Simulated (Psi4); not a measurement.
# UM05/cc-pVTZ-F12 (density fitting) run of CH4BS (SMILES [BH]SC)

What is the energy difference between two shapes of CH4BS at UM05/cc-pVTZ-F12 (density fitting)? 

Program for the calculation: Psi4 1.11.

### Step 1. The molecule

CH4BS has 7 atoms, charge 0, and is taken as a doublet. As SMILES, `[BH]SC`. The coordinates come from a GFN2-xTB (4 decimals) relaxation. This is one conformer, not always the lowest.

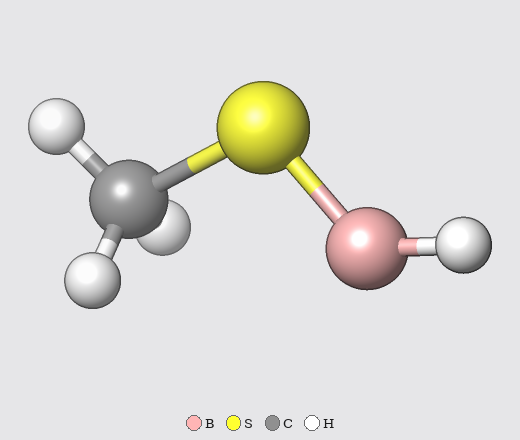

The structure, seen from a chosen angle (boron pink, sulfur yellow, carbon grey, hydrogen white).

### Step 2. The energy at UM05/cc-pVTZ-F12 (density fitting)

Contents of ch4bs.sdf:

```

     RDKit          3D

  7  6  0  0  0  0  0  0  0  0999 V2000
   -1.7045   -0.3704   -0.3275 B   0  0  0  0  0  2  0  0  0  0  0  0
   -0.2806   -0.9519    0.3959 S   0  0  0  0  0  0  0  0  0  0  0  0
    1.0004    0.3748    0.1138 C   0  0  0  0  0  0  0  0  0  0  0  0
   -2.7395   -0.8843   -0.3820 H   0  0  0  0  0  0  0  0  0  0  0  0
    1.2166    0.4340   -0.9472 H   0  0  0  0  0  0  0  0  0  0  0  0
    0.6215    1.3205    0.4835 H   0  0  0  0  0  0  0  0  0  0  0  0
    1.8861    0.0772    0.6633 H   0  0  0  0  0  0  0  0  0  0  0  0
  2  1  1  0
  3  2  1  0
  4  1  1  0
  5  3  1  0
  6  3  1  0
  7  3  1  0
M  RAD  1   1   2
M  END
$$$$
```

Contents of job.py:

```python
import psi4
from rdkit import Chem

psi4.set_memory(1600000000)
psi4.set_num_threads(1)
psi4.set_output_file('psi4.out', False)

rd = Chem.SDMolSupplier('ch4bs.sdf', removeHs=False, sanitize=False)[0]
xyz = rd.GetConformer().GetPositions()
atoms = '\n'.join(f'{a.GetSymbol()} {x:.4f} {y:.4f} {z:.4f}' for a, (x, y, z) in zip(rd.GetAtoms(), xyz))
m = psi4.geometry('0 2\n' + atoms + '\nsymmetry c1\nno_reorient\nno_com')

psi4.set_options(dict(reference='uks', scf_type='disk_df'))

energy_value, wavefunction = psi4.energy('m05/cc-pVTZ-F12', molecule=m, return_wfn=True)
print(f'm05/cc-pVTZ-F12 energy: {energy_value:.10f} Eh')
```

The run is started by

```
$ python job.py
```

psi4.out:

```text
[...]
  Running in c1 symmetry.
[...]
  Nuclear repulsion =   87.016068761926334
[...]
  Multiplicity = 2
[...]
  Nalpha       = 16
  Nbeta        = 15
[...]
    Number of basis functions: 240
[...]
   @DF-UKS iter   1:  -463.28352791076139   -3.60649e-01   2.72891e-03 ADIIS/DIIS
[...]
   @DF-UKS iter  10:  -463.49403193433449   -1.15754e-07   3.23723e-07 DIIS
[...]
   @S^2 Observed:                7.556568524E-01
[...]
    Orbital Energies [Eh]
    ---------------------
    Alpha Occupied:
       1A    -88.969408     2A    -10.248709     3A     -8.041889
       4A     -6.803678     5A     -5.955550     6A     -5.952446
       7A     -5.950256     8A     -0.809141     9A     -0.686614
      10A     -0.497234    11A     -0.453795    12A     -0.453535
      13A     -0.385987    14A     -0.356206    15A     -0.299645
      16A     -0.195915
    Alpha Virtual:
      17A     -0.041593    18A     -0.003928    19A      0.009983
      20A      0.014427    21A      0.024601    22A      0.028400
      23A      0.047081    24A      0.057469    25A      0.058815
[...]
  @DF-UKS Final Energy:  -463.49403193433449
   => Energetics <=
    Nuclear Repulsion Energy =             87.0160687619263342
    One-Electron Energy =                -809.1343009255092511
    Two-Electron Energy =                 285.2897141020064282
    DFT Exchange-Correlation Energy =     -26.6655138727580230
    Empirical Dispersion Energy =           0.0000000000000000
    VV10 Nonlocal Energy =                  0.0000000000000000
    Total Energy =                       -463.4940319343344868
[...]
 Multipole Moments:
 ------------------------------------------------------------------------------------
     Multipole            Electronic (a.u.)      Nuclear  (a.u.)        Total (a.u.)
 ------------------------------------------------------------------------------------
 L = 1.  Multiply by 2.5417464519 to convert [e a0] to [Debye]
 Dipole X            :         11.9146725          -11.3855999            0.5290726
 Dipole Y            :         26.4960935          -26.2411149            0.2549785
 Dipole Z            :         -9.7924402            9.8214736            0.0290334
 Magnitude           :                                                    0.5880262
[...]
```

On the terminal:

```text
m05/cc-pVTZ-F12 energy: -463.4940319343 Eh
```

Wall time 83 s (1 thread of Intel Xeon Platinum 8375C at 2.90GHz (Ice Lake), shared host); peak memory 1.1 GiB.

### Step 3. The distorted shape

Contents of job.json:

```json
{
 "schema_name": "qcschema_input",
 "schema_version": 1,
 "molecule": {
  "schema_name": "qcschema_molecule",
  "schema_version": 2,
  "symbols": ["B", "S", "C", "H", "H", "H", "H"],
  "geometry": [-3.32327047, -0.70236018, -0.53823557, -0.5710261, -1.70256576, 0.70152303, 1.97252447, 0.7625215, 0.15362906, -5.174021, -1.58828268, -0.60121826, 2.28172335, 0.67316013, -1.66396432, 1.18835616, 2.46812216, 0.8875968, 3.7951691, 0.0815209, 1.31354863],
  "molecular_charge": 0,
  "molecular_multiplicity": 2,
  "fix_symmetry": "c1",
  "fix_com": true,
  "fix_orientation": true
 },
 "driver": "energy",
 "model": {
  "method": "m05",
  "basis": "cc-pVTZ-F12"
 },
 "keywords": {
  "reference": "uks",
  "scf_type": "disk_df"
 }
}
```

The run is started by

```
$ psi4 --qcschema job.json -n 1 --memory 1600MB
```

stdout:

```text
[...]
  Running in c1 symmetry.
[...]
  Nuclear repulsion =   86.984843522182288
[...]
  Multiplicity = 2
[...]
  Nalpha       = 16
  Nbeta        = 15
[...]
    Number of basis functions: 240
[...]
   @DF-UKS iter   1:  -463.24418317137236   -3.48371e-01   2.81710e-03 ADIIS/DIIS
[...]
   @DF-UKS iter  10:  -463.47082334816452   -1.43332e-07   3.66130e-07 DIIS
[...]
   @S^2 Observed:                7.563011910E-01
[...]
    Orbital Energies [Eh]
    ---------------------
    Alpha Occupied:
       1A    -88.967073     2A    -10.250060     3A     -8.039635
       4A     -6.795381     5A     -5.953181     6A     -5.950099
       7A     -5.948147     8A     -0.808185     9A     -0.690830
      10A     -0.501424    11A     -0.479066    12A     -0.444239
      13A     -0.387894    14A     -0.351232    15A     -0.302037
      16A     -0.191044
    Alpha Virtual:
      17A     -0.038415    18A     -0.004746    19A      0.007072
      20A      0.014025    21A      0.023495    22A      0.027135
      23A      0.045011    24A      0.056088    25A      0.059117
[...]
  @DF-UKS Final Energy:  -463.47082334816452
   => Energetics <=
    Nuclear Repulsion Energy =             86.9848435221822882
    One-Electron Energy =                -809.0105619246639890
    Two-Electron Energy =                 285.2402679206733183
    DFT Exchange-Correlation Energy =     -26.6853728663561149
    Empirical Dispersion Energy =           0.0000000000000000
    VV10 Nonlocal Energy =                  0.0000000000000000
    Total Energy =                       -463.4708233481645152
[...]
 Multipole Moments:
 ------------------------------------------------------------------------------------
     Multipole            Electronic (a.u.)      Nuclear  (a.u.)        Total (a.u.)
 ------------------------------------------------------------------------------------
 L = 1.  Multiply by 2.5417464519 to convert [e a0] to [Debye]
 Dipole X            :         12.3487108          -11.8263955            0.5223153
 Dipole Y            :         24.7968304          -24.5432035            0.2536269
 Dipole Z            :         -9.3832630            9.3909278            0.0076649
 Magnitude           :                                                    0.5806880
[...]
```

The result, in JSON:

```text
{
 "driver": "energy",
 "model": {
  "method": "m05",
  "basis": "cc-pVTZ-F12"
 },
 "success": true,
 "return_result": -463.4708233481645,
 "properties": {
  "calcinfo_nbasis": 240,
  "calcinfo_nmo": 240,
  "calcinfo_nalpha": 16,
  "calcinfo_nbeta": 15,
  "calcinfo_natom": 7,
  "nuclear_repulsion_energy": 86.98484352218229,
  "return_energy": -463.4708233481645,
  "scf_one_electron_energy": -809.010561924664,
  "scf_two_electron_energy": 285.2402679206733,
  "scf_xc_energy": -26.685372866356115,
  "scf_dipole_moment": [0.5223152512812401, 0.25362689457174525, 0.007664887103061346],
  "scf_total_energy": -463.4708233481645,
  "scf_iterations": 10
 }
}
```

It took 85 s on 1 thread of Intel Xeon Platinum 8375C at 2.90GHz (Ice Lake), shared host; peak memory 1.1 GiB.

### Step 4. Summary of results

Level: UM05/cc-pVTZ-F12 (density fitting).

| quantity | value |
| --- | --- |
| first shape: total energy | -463.49403 Eh |
| first shape: dipole moment | 1.49 D |
| first shape: HOMO energy (highest over α and β) | -5.33 eV |
| first shape: LUMO energy (lowest over α and β) | -2.21 eV |
| first shape: ⟨S²⟩ | 0.756 |
| distorted shape: total energy | -463.47082 Eh |
| distorted shape: dipole moment | 1.48 D |
| distorted shape: HOMO energy (highest over α and β) | -5.20 eV |
| distorted shape: LUMO energy (lowest over α and β) | -2.11 eV |
| distorted shape: ⟨S²⟩ | 0.756 |
| energy change with the atoms displaced | 0.632 eV |

**Reading.** With the atoms displaced the energy rises by 0.63 eV (14.6 kcal/mol). The first shape isn't relaxed at this level, so the change isn't measured from a minimum.
